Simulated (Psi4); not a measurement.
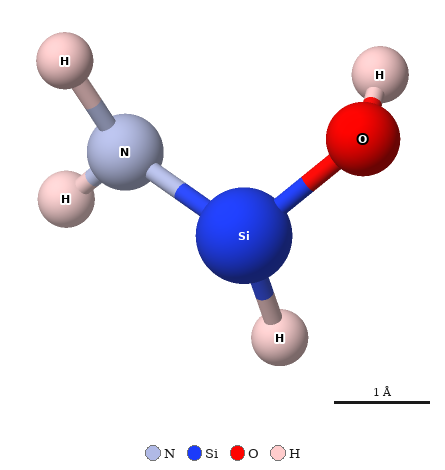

*The structure as given in the input (ball-and-stick view, seen at a tilt).*

Bond lengths as drawn: H–N 1.01 to 1.31 Å, H–O 0.96 Å, H–Si 1.50 Å, N–Si 1.72 Å and O–Si 1.65 Å.

## Single-point calculation, with input and output: SiNH4O

SiNH4O, multiplicity 2, SMILES N[SiH]O, computed with M06-2X/def2-SVP, UKS (Psi4 1.11).

The input (calc.in)
```
memory 1600 MB

molecule {
  0 2
  N     -0.796588     0.362383    -0.359347
  Si     0.191412    -0.026917     0.997153
  O      1.521212    -0.858317     0.486153
  H     -0.355900     1.168100    -1.294800
  H     -1.787488     0.487283    -0.217047
  H     -0.700788    -0.847817     1.880553
  H      1.379212    -1.468317    -0.243147
  units angstrom
  symmetry c1
}

set basis def2-SVP
set reference uks

set reference uhf
set stability_analysis follow
set max_attempts 5
energy("scf")
set reference uks
set stability_analysis none
set guess read
set guess_mix false

E = energy("m06-2x")
```

Machine: 1 thread of Intel Xeon @ 2.50GHz (Skylake/Cascade Lake), 12 GiB of memory available, shared host.

Command:
```bash
psi4 -n 1 calc.in calc.out
```

Output
```
Psi4 1.11 release

   => Loading Basis Set <=

    Name: DEF2-SVP
    Role: ORBITAL
    Keyword: BASIS

         ---------------------------------------------------------
                                   SCF
                              UHF Reference
                        1 Threads,   1525 MiB Core
         ---------------------------------------------------------

  ==> Geometry <==

    Molecular point group: c1
    Full point group: C1

    Geometry (in Angstrom), charge = 0, multiplicity = 2:

       Center              X                  Y                   Z               Mass
    ------------   -----------------  -----------------  -----------------  -----------------
         N           -1.071651835705     0.524837803075    -0.855552592909    14.003074004430
         SI          -0.083651835705     0.135537803075     0.500947407091    27.976926534650
         O            1.246148164295    -0.695862196925    -0.010052592909    15.994914619570
         H           -0.630963835705     1.330554803075    -1.791005592909     1.007825032230
         H           -2.062551835705     0.649737803075    -0.713252592909     1.007825032230
         H           -0.975851835705    -0.685362196925     1.384347407091     1.007825032230
         H            1.104148164295    -1.305862196925    -0.739352592909     1.007825032230

  Running in c1 symmetry.

  Rotational constants: A =      0.77717  B =      0.24436  C =      0.19753 [cm^-1]
  Rotational constants: A =  23298.97955  B =   7325.59469  C =   5921.77656 [MHz]
  Nuclear repulsion =  109.771017448121952

  Charge       = 0
  Multiplicity = 2
  Electrons    = 33
  Nalpha       = 17
  Nbeta        = 16

  ==> Algorithm <==

  SCF Algorithm Type is DF.
  DIIS enabled.
  MOM disabled.
  Fractional occupation disabled.
  Guess Type is SAD.
  Energy threshold   = 1.00e-06
  Density threshold  = 1.00e-06
  Integral threshold = 1.00e-12

  ==> Primary Basis <==

  Basis Set: DEF2-SVP
    Blend: DEF2-SVP
    Number of shells: 32
    Number of basis functions: 66
    Number of Cartesian functions: 69
    Spherical Harmonics?: true
    Max angular momentum: 2

   => Loading Basis Set <=

    Name: (DEF2-SVP AUX)
    Role: JKFIT
    Keyword: DF_BASIS_SCF

  ==> Integral Setup <==

  DFHelper Memory: AOs need 0.013 GiB; user supplied 1.118 GiB.
  SCF_SUBTYPE=INCORE selected. In-core MEM_DF algorithm will be used.
  Using in-core AOs.

  ==> MemDFJK: Density-Fitted J/K Matrices <==

    J tasked:                   Yes
    K tasked:                   Yes
    wK tasked:                   No
    Memory [MiB]:              1144
    Algorithm:                 Core
    Schwarz Cutoff:           1E-12
    Mask sparsity (%):       0.2755
    Fitting Condition:        1E-10

   => Auxiliary Basis Set <=

  Basis Set: (DEF2-SVP AUX)
    Blend: DEF2-UNIVERSAL-JKFIT
    Number of shells: 112
    Number of basis functions: 354
    Number of Cartesian functions: 421
    Spherical Harmonics?: true
    Max angular momentum: 4

  Minimum eigenvalue in the overlap matrix is 1.7106100822E-02.
  Reciprocal condition number of the overlap matrix is 3.8184802208E-03.
    Using symmetric orthogonalization.

  ==> Pre-Iterations <==

  SCF Guess: Superposition of Atomic Densities via on-the-fly atomic UHF (no occupation information).

   -------------------------
    Irrep   Nso     Nmo
   -------------------------
     A         66      66
   -------------------------
    Total      66      66
   -------------------------

  ==> Iterations <==

                           Total Energy        Delta E     RMS |[F,P]|

   @DF-UHF iter SAD:  -419.37367124715752   -4.19374e+02   0.00000e+00
   @DF-UHF iter   1:  -420.20545766971412   -8.31786e-01   8.19491e-03 ADIIS/DIIS
   @DF-UHF iter   2:  -420.30797157002235   -1.02514e-01   4.96218e-03 ADIIS/DIIS
   @DF-UHF iter   3:  -420.35103634132855   -4.30648e-02   6.32681e-04 ADIIS/DIIS
   @DF-UHF iter   4:  -420.35290895504778   -1.87261e-03   1.40029e-04 ADIIS/DIIS
   @DF-UHF iter   5:  -420.35303537065181   -1.26416e-04   4.92507e-05 DIIS
   @DF-UHF iter   6:  -420.35305691925362   -2.15486e-05   1.94370e-05 DIIS
   @DF-UHF iter   7:  -420.35306057282452   -3.65357e-06   1.15680e-05 DIIS
   @DF-UHF iter   8:  -420.35306180632011   -1.23350e-06   7.68009e-06 DIIS
   @DF-UHF iter   9:  -420.35306260813309   -8.01813e-07   5.14685e-06 DIIS
   @DF-UHF iter  10:  -420.35306321514059   -6.07008e-07   2.68902e-06 DIIS
   @DF-UHF iter  11:  -420.35306339659621   -1.81456e-07   9.92424e-07 DIIS
  Energy and wave function converged.

    Wavefunction stable under totally symmetric rotations.
    Lowest totally symmetric eigenvalue: 0.114470
    Lowest UHF->UHF stability eigenvalues:
       A 0.114470

    Stability analysis over.

  ==> Post-Iterations <==

   @Spin Contamination Metric:   4.047399655E-03
   @S^2 Expected:                7.500000000E-01
   @S^2 Observed:                7.540473997E-01
   @S   Expected:                5.000000000E-01
   @S   Observed:                5.000000000E-01

    Orbital Energies [Eh]
    ---------------------

    Alpha Occupied:

       1A    -68.782217     2A    -20.541210     3A    -15.567096
       4A     -6.148451     5A     -4.263412     6A     -4.256446
       7A     -4.255270     8A     -1.313722     9A     -1.096223
      10A     -0.739896    11A     -0.651536    12A     -0.609879
      13A     -0.540870    14A     -0.530945    15A     -0.483742
      16A     -0.449613    17A     -0.306510

    Alpha Virtual:

      18A      0.134640    19A      0.179719    20A      0.205271
      21A      0.240675    22A      0.254004    23A      0.308106
      24A      0.340903    25A      0.511576    26A      0.579911
      27A      0.622888    28A      0.644427    29A      0.685169
      30A      0.705226    31A      0.743449    32A      0.819123
      33A      0.889946    34A      0.923677    35A      0.985534
      36A      1.052136    37A      1.097972    38A      1.157368
      39A      1.201437    40A      1.272294    41A      1.333126
      42A      1.366565    43A      1.417540    44A      1.519325
      45A      1.576337    46A      1.722499    47A      1.781453
      48A      1.837951    49A      1.859057    50A      1.888389
      51A      1.948956    52A      2.020557    53A      2.155458
      54A      2.390741    55A      2.446413    56A      2.574370
      57A      2.788781    58A      2.883010    59A      3.010206
      60A      3.106970    61A      3.203919    62A      3.279187
      63A      3.348033    64A      3.533510    65A      3.630136
      66A      4.101358

    Beta Occupied:

       1A    -68.776603     2A    -20.538873     3A    -15.561980
       4A     -6.139452     5A     -4.253000     6A     -4.252108
       7A     -4.244312     8A     -1.307355     9A     -1.082112
      10A     -0.716058    11A     -0.642001    12A     -0.598990
      13A     -0.532447    14A     -0.522668    15A     -0.462521
      16A     -0.413339

    Beta Virtual:

      17A      0.087585    18A      0.139970    19A      0.195799
      20A      0.220291    21A      0.261377    22A      0.277688
      23A      0.317452    24A      0.369451    25A      0.557533
      26A      0.599484    27A      0.639238    28A      0.663300
      29A      0.694144    30A      0.737317    31A      0.767622
      32A      0.874677    33A      0.897182    34A      0.933780
      35A      0.994558    36A      1.064660    37A      1.106658
      38A      1.165660    39A      1.209924    40A      1.279755
      41A      1.337930    42A      1.369791    43A      1.425832
      44A      1.523487    45A      1.579981    46A      1.725627
      47A      1.784155    48A      1.840746    49A      1.869075
      50A      1.896686    51A      1.953365    52A      2.022737
      53A      2.158627    54A      2.400380    55A      2.452589
      56A      2.577100    57A      2.798313    58A      2.891486
      59A      3.018259    60A      3.110172    61A      3.209034
      62A      3.281690    63A      3.350727    64A      3.537375
      65A      3.633177    66A      4.103720

    Final Occupation by Irrep:
              A
    DOCC [    16 ]
    SOCC [     1 ]
    NA   [    17 ]
    NB   [    16 ]

  @DF-UHF Final Energy:  -420.35306339659621

   => Energetics <=

    Nuclear Repulsion Energy =            109.7710174481219525
    One-Electron Energy =                -799.6673099210972850
    Two-Electron Energy =                 269.5432290763791343
    Total Energy =                       -420.3530633965962124

  UHF NO Occupations:
  HONO-2 :   15  A 1.9995828
  HONO-1 :   16  A 1.9987360
  HONO-0 :   17  A 1.0000000
  LUNO+0 :   18  A 0.0012640
  LUNO+1 :   19  A 0.0004172
  LUNO+2 :   20  A 0.0001780
  LUNO+3 :   21  A 0.0000757

Computation Completed

Properties will be evaluated at   0.000000,   0.000000,   0.000000 [a0]

Properties computed using the SCF density matrix

 Multipole Moments:

 ------------------------------------------------------------------------------------
     Multipole            Electronic (a.u.)      Nuclear  (a.u.)        Total (a.u.)
 ------------------------------------------------------------------------------------

 L = 1.  Multiply by 2.5417464519 to convert [e a0] to [Debye]
 Dipole X            :          1.8139987           -2.3975382           -0.5835395
 Dipole Y            :          0.3111480           -0.0121613            0.2989867
 Dipole Z            :          1.0887704           -1.7296447           -0.6408743
 Magnitude           :                                                    0.9168594

 ------------------------------------------------------------------------------------

	total time  =          3 seconds =       0.05 minutes

   => Loading Basis Set <=

    Name: DEF2-SVP
    Role: ORBITAL
    Keyword: BASIS

         ---------------------------------------------------------
                                   SCF
                              UKS Reference
                        1 Threads,   1525 MiB Core
         ---------------------------------------------------------

  ==> Geometry <==

    Molecular point group: c1
    Full point group: C1

    Geometry (in Angstrom), charge = 0, multiplicity = 2:

       Center              X                  Y                   Z               Mass
    ------------   -----------------  -----------------  -----------------  -----------------
         N           -1.071651835705     0.524837803075    -0.855552592909    14.003074004430
         SI          -0.083651835705     0.135537803075     0.500947407091    27.976926534650
         O            1.246148164295    -0.695862196925    -0.010052592909    15.994914619570
         H           -0.630963835705     1.330554803075    -1.791005592909     1.007825032230
         H           -2.062551835705     0.649737803075    -0.713252592909     1.007825032230
         H           -0.975851835705    -0.685362196925     1.384347407091     1.007825032230
         H            1.104148164295    -1.305862196925    -0.739352592909     1.007825032230

  Running in c1 symmetry.

  Rotational constants: A =      0.77717  B =      0.24436  C =      0.19753 [cm^-1]
  Rotational constants: A =  23298.97955  B =   7325.59469  C =   5921.77656 [MHz]
  Nuclear repulsion =  109.771017448121938

  Charge       = 0
  Multiplicity = 2
  Electrons    = 33
  Nalpha       = 17
  Nbeta        = 16

  ==> Algorithm <==

  SCF Algorithm Type is DF.
  DIIS enabled.
  MOM disabled.
  Fractional occupation disabled.
  Guess Type is READ.
  Energy threshold   = 1.00e-06
  Density threshold  = 1.00e-06
  Integral threshold = 1.00e-12

  ==> Primary Basis <==

  Basis Set: DEF2-SVP
    Blend: DEF2-SVP
    Number of shells: 32
    Number of basis functions: 66
    Number of Cartesian functions: 69
    Spherical Harmonics?: true
    Max angular momentum: 2

  ==> DFT Potential <==

   => LibXC <=

    Version 7.1.2

   => Composite Functional: M06-2X <=

    Deriv               =              1
    GGA                 =           TRUE
    Meta                =           TRUE

    Exchange Hybrid     =           TRUE
    MP2 Hybrid          =          FALSE

   => Exchange Functionals <=

    1.0000   XC_HYB_MGGA_X_M06_2X

   => Exact (HF) Exchange <=

    0.5400               HF

   => Correlation Functionals <=

    1.0000   XC_MGGA_C_M06_2X

   => LibXC Density Thresholds  <==

    XC_MGGA_C_M06_2X:  1.00E-12
    XC_HYB_MGGA_X_M06_2X:  1.00E-15

   => Molecular Quadrature <=

    Radial Scheme          =       TREUTLER
    Pruning Scheme         =           NONE
    Nuclear Scheme         =       TREUTLER

    Blocking Scheme        =         OCTREE
    BS radius alpha        =              1
    Pruning alpha          =              1
    Radial Points          =             75
    Spherical Points       =            302
    Total Points           =         152184
    Total Blocks           =           1192
    Max Points             =            256
    Max Functions          =             65
    Weights Tolerance      =       1.00E-15

   => Loading Basis Set <=

    Name: (DEF2-SVP AUX)
    Role: JKFIT
    Keyword: DF_BASIS_SCF

   => Loading Basis Set <=

    Name: DEF2-SVP
    Role: ORBITAL
    Keyword: BASIS

  Reading orbitals from file scr/calc.default.9174.180.npy, no projection.

  ==> Integral Setup <==

  DFHelper Memory: AOs need 0.013 GiB; user supplied 0.516 GiB.
  SCF_SUBTYPE=INCORE selected. In-core MEM_DF algorithm will be used.
  Using in-core AOs.

  ==> MemDFJK: Density-Fitted J/K Matrices <==

    J tasked:                   Yes
    K tasked:                   Yes
    wK tasked:                   No
    Memory [MiB]:               528
    Algorithm:                 Core
    Schwarz Cutoff:           1E-12
    Mask sparsity (%):       0.2755
    Fitting Condition:        1E-10

   => Auxiliary Basis Set <=

  Basis Set: (DEF2-SVP AUX)
    Blend: DEF2-UNIVERSAL-JKFIT
    Number of shells: 112
    Number of basis functions: 354
    Number of Cartesian functions: 421
    Spherical Harmonics?: true
    Max angular momentum: 4

  Cached 100.0% of DFT collocation blocks in 0.602 [GiB].

  Minimum eigenvalue in the overlap matrix is 1.7106100822E-02.
  Reciprocal condition number of the overlap matrix is 3.8184802208E-03.
    Using symmetric orthogonalization.

  ==> Pre-Iterations <==

  SCF Guess: Orbitals guess was supplied from a previous computation.

   -------------------------------------------------------
    Irrep   Nso     Nmo     Nalpha   Nbeta   Ndocc  Nsocc
   -------------------------------------------------------
     A         66      66      17      16      16       1
   -------------------------------------------------------
    Total      66      66      17      16      16       1
   -------------------------------------------------------

  ==> Iterations <==

                           Total Energy        Delta E     RMS |[F,P]|

   @DF-UKS iter   0:  -421.56318997351434   -4.21563e+02   2.14541e-03
   @DF-UKS iter   1:  -421.57319904331547   -1.00091e-02   4.85056e-04 ADIIS/DIIS
   @DF-UKS iter   2:  -421.57356002753318   -3.60984e-04   4.17381e-04 ADIIS/DIIS
   @DF-UKS iter   3:  -421.57388894016509   -3.28913e-04   1.06142e-04 ADIIS/DIIS
   @DF-UKS iter   4:  -421.57391804600172   -2.91058e-05   3.36273e-05 DIIS
   @DF-UKS iter   5:  -421.57392256768810   -4.52169e-06   6.72965e-06 DIIS
   @DF-UKS iter   6:  -421.57392310395107   -5.36263e-07   2.64668e-06 DIIS
   @DF-UKS iter   7:  -421.57392317016132   -6.62102e-08   1.77402e-06 DIIS
   @DF-UKS iter   8:  -421.57392318202534   -1.18640e-08   5.00588e-07 DIIS
  Energy and wave function converged.

  ==> Post-Iterations <==

   Electrons on quadrature grid:
      Nalpha   =   16.9999839312 ; deviation = -1.607e-05
      Nbeta    =   15.9999872861 ; deviation = -1.271e-05
      Ntotal   =   32.9999712173 ; deviation = -2.878e-05

   @Spin Contamination Metric:   2.319628069E-03
   @S^2 Expected:                7.500000000E-01
   @S^2 Observed:                7.523196281E-01
   @S   Expected:                5.000000000E-01
   @S   Observed:                5.000000000E-01

    Orbital Energies [Eh]
    ---------------------

    Alpha Occupied:

       1A    -67.031905     2A    -19.617553     3A    -14.760519
       4A     -5.566365     5A     -3.881754     6A     -3.878026
       7A     -3.876899     8A     -1.094022     9A     -0.912465
      10A     -0.623399    11A     -0.544098    12A     -0.518228
      13A     -0.439767    14A     -0.429756    15A     -0.386922
      16A     -0.354730    17A     -0.225009

    Alpha Virtual:

      18A      0.042052    19A      0.090549    20A      0.114303
      21A      0.153739    22A      0.165796    23A      0.203639
      24A      0.249914    25A      0.395047    26A      0.439425
      27A      0.474110    28A      0.493959    29A      0.531092
      30A      0.562639    31A      0.576607    32A      0.655183
      33A      0.703646    34A      0.739290    35A      0.802698
      36A      0.862116    37A      0.918983    38A      0.974317
      39A      0.999338    40A      1.052426    41A      1.116460
      42A      1.144076    43A      1.206246    44A      1.309250
      45A      1.364966    46A      1.510164    47A      1.558174
      48A      1.609786    49A      1.636223    50A      1.667482
      51A      1.721832    52A      1.780529    53A      1.907357
      54A      2.093257    55A      2.171791    56A      2.301314
      57A      2.495545    58A      2.580595    59A      2.697504
      60A      2.812199    61A      2.868746    62A      2.975079
      63A      3.036990    64A      3.204178    65A      3.277158
      66A      3.734137

    Beta Occupied:

       1A    -67.027388     2A    -19.616129     3A    -14.758467
       4A     -5.562357     5A     -3.876319     6A     -3.875259
       7A     -3.871380     8A     -1.089856     9A     -0.904623
      10A     -0.607596    11A     -0.537711    12A     -0.511657
      13A     -0.432672    14A     -0.422445    15A     -0.375944
      16A     -0.332541

    Beta Virtual:

      17A     -0.025214    18A      0.043189    19A      0.094758
      20A      0.122291    21A      0.149259    22A      0.170739
      23A      0.203315    24A      0.236344    25A      0.398795
      26A      0.449570    27A      0.472434    28A      0.495805
      29A      0.536237    30A      0.569642    31A      0.595338
      32A      0.688593    33A      0.706679    34A      0.746012
      35A      0.807457    36A      0.866587    37A      0.925936
      38A      0.983603    39A      0.999835    40A      1.059941
      41A      1.115798    42A      1.142978    43A      1.206740
      44A      1.307502    45A      1.366119    46A      1.511956
      47A      1.560294    48A      1.611442    49A      1.642807
      50A      1.671250    51A      1.722721    52A      1.782309
      53A      1.908726    54A      2.109697    55A      2.174518
      56A      2.302056    57A      2.498084    58A      2.584231
      59A      2.702089    60A      2.813674    61A      2.871639
      62A      2.976795    63A      3.038765    64A      3.205909
      65A      3.280615    66A      3.735474

    Final Occupation by Irrep:
              A
    DOCC [    16 ]
    SOCC [     1 ]
    NA   [    17 ]
    NB   [    16 ]

  @DF-UKS Final Energy:  -421.57392318202534

   => Energetics <=

    Nuclear Repulsion Energy =            109.7710174481219383
    One-Electron Energy =                -799.9769447399839919
    Two-Electron Energy =                 286.6914321171802271
    DFT Exchange-Correlation Energy =     -18.0594280073434881
    Empirical Dispersion Energy =           0.0000000000000000
    VV10 Nonlocal Energy =                  0.0000000000000000
    Total Energy =                       -421.5739231820253394

  UHF NO Occupations:
  HONO-2 :   15  A 1.9998472
  HONO-1 :   16  A 1.9992141
  HONO-0 :   17  A 1.0000000
  LUNO+0 :   18  A 0.0007859
  LUNO+1 :   19  A 0.0001528
  LUNO+2 :   20  A 0.0000967
  LUNO+3 :   21  A 0.0000434

Computation Completed

Properties will be evaluated at   0.000000,   0.000000,   0.000000 [a0]

Properties computed using the SCF density matrix

 Multipole Moments:

 ------------------------------------------------------------------------------------
     Multipole            Electronic (a.u.)      Nuclear  (a.u.)        Total (a.u.)
 ------------------------------------------------------------------------------------

 L = 1.  Multiply by 2.5417464519 to convert [e a0] to [Debye]
 Dipole X            :          1.8130924           -2.3975382           -0.5844458
 Dipole Y            :          0.2656199           -0.0121613            0.2534585
 Dipole Z            :          1.0133768           -1.7296447           -0.7162680
 Magnitude           :                                                    0.9585708

 ------------------------------------------------------------------------------------

	total time  =         15 seconds =       0.25 minutes

    Psi4 run time: 0:00:18.07
```

Key numbers

```tsv
quantity	value
outcome	converged
total energy	−421.573923 hartree
basis functions	66
⟨S²⟩	0.752
dipole moment	2.44 D
wall time	20 s
peak memory	0.84 GiB
```
